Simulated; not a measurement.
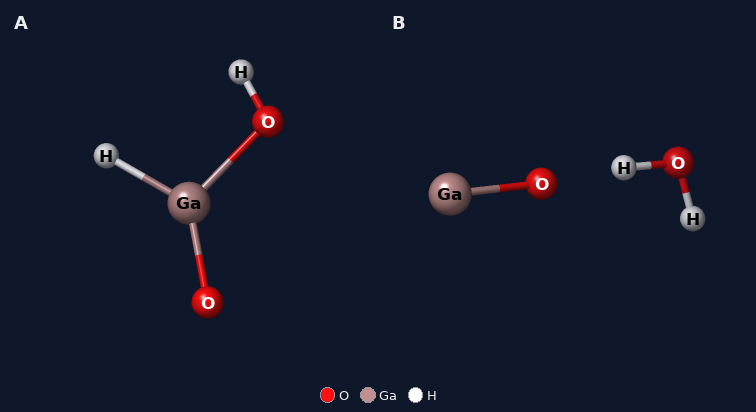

2 stationary structures of one formula. The species has charge −1 and is a spin singlet. Geometries: PBE0-D4/def2-TZVPD. Electronic energies: RHF-CCSD(T) (frozen core)/def2-TZVPPD, without zero-point energy. No frequency run is at hand to confirm each as a minimum.

Rank them by energy, lowest first.

Answer. B is lowest; A lies 0.169 eV above it (Cs).

Give E(B) − E(A) in eV at these levels too: PBE0-D4/def2-TZVPPD; ωB97M-V/def2-TZVPPD; PBE-D4/def2-TZVPPD; r2SCAN-D4/def2-TZVPPD; B3LYP-D4/def2-TZVPPD; RHF-CCSD(T) (frozen core)/def2-TZVPPD; PBE0-D4/def2-TZVPD.

| level | E(B) − E(A) (eV) |
| --- | --- |
| PBE0-D4/def2-TZVPPD | −0.278 |
| ωB97M-V/def2-TZVPPD | −0.292 |
| PBE-D4/def2-TZVPPD | −0.344 |
| r2SCAN-D4/def2-TZVPPD | −0.186 |
| B3LYP-D4/def2-TZVPPD | −0.371 |
| RHF-CCSD(T) (frozen core)/def2-TZVPPD | −0.169 |
| PBE0-D4/def2-TZVPD | −0.251 |

Time and hardware: 14 timed runs behind this (inputs of 5 atoms) needed 1.4 to 44 s of wall time each (median 2.7 s), on 2 threads of Arm Neoverse V2. The hosts were shared, so the times are rough. The program was a development build.
